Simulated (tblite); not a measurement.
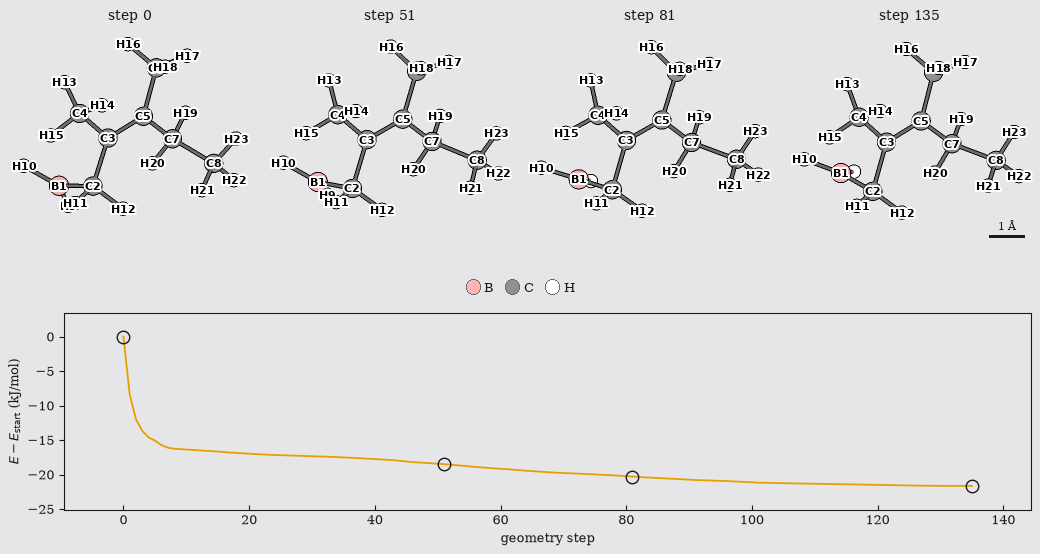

Frames of a relaxation of C₇H₁₅B, marked on the history of the run. A ball-and-stick model, seen at a tilt.

Method: GFN2-xTB geometry optimisation, gas phase in tblite. 

**What happens along the run?**

The atom that moves furthest after the best rigid fit is H9 (1.01 Å). Largest moves by element: H 1.01 Å, B 0.40 Å, C 0.20 Å. Near-neighbour distances that change, for instance: B1–C3 2.558 → 2.131 Å, C2–H12 1.120 → 1.085 Å, C2–H11 1.112 → 1.086 Å, C3–C4 1.530 → 1.505 Å. Among the angles between lasting bonds that change: B1–C2–C3 111.4° → 87.7°, B1–C2–H11 108.2° → 118.0°, B1–C2–H12 109.7° → 118.0°. Groups turn about B1–C2 by about 25°. After 135 geometry steps the energy has fallen by 21.6 kJ/mol. From step 0 to 51: H9 moves most (0.33 Å), energy −18.5 kJ/mol. From step 51 to 81: H9 moves most (0.41 Å), energy −1.80 kJ/mol. From step 81 to 135: H9 moves most (0.29 Å), energy −1.36 kJ/mol.

Run time: the GFN2-xTB geometry optimisation behind this (23 atoms in its input) took 0.81 s (wall time) on one thread of Arm Neoverse V2, with a peak memory of 0.18 GiB. The host was shared with other jobs.
